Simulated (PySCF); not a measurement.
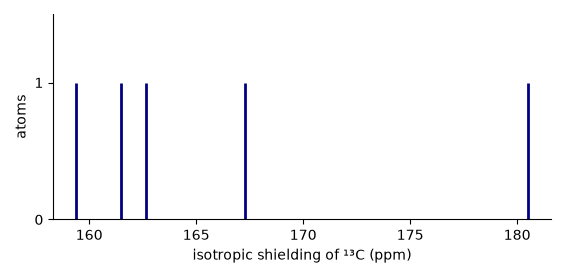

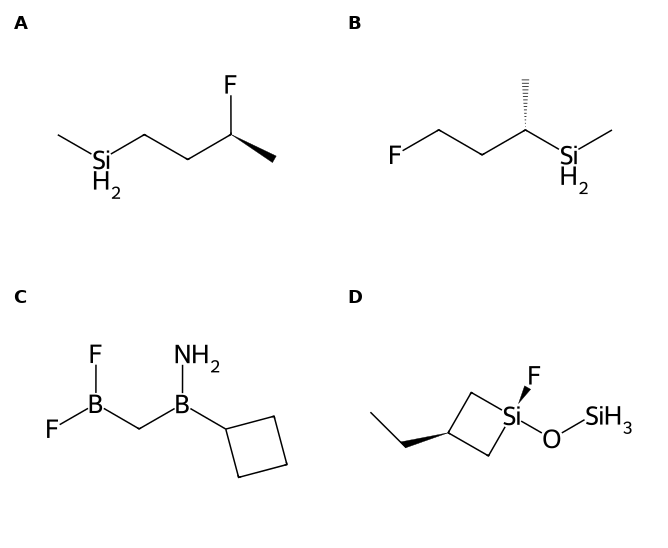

The sticks are computed shieldings of one of the molecules, for one fixed geometry (GFN2-xTB) with near-equal lines merged to their mean. Low shielding means a high chemical shift. Method: GIAO PBE0/pcSseg-1 NMR shielding, non-relativistic, gas phase (PySCF 2.14.0).

> Which molecule gives this pattern?

C, `NB(CB(F)F)C1CCC1`. Its 5 C atoms give lines at 159.4, 161.5, 162.7, 167.3, 180.5 ppm.

The geometry is semi-empirical. Around B, Si such bond lengths and angles can be off by a tenth of an ångström or more and by several degrees, and values that hang on the shape move with them.

Run times: 4 timed runs behind this (PBE0/pcSseg-1 NMR shielding; inputs of 20 to 22 atoms) needed 42 to 61 s of wall time each, on one thread of Arm Neoverse V1. The hosts were shared with other jobs.
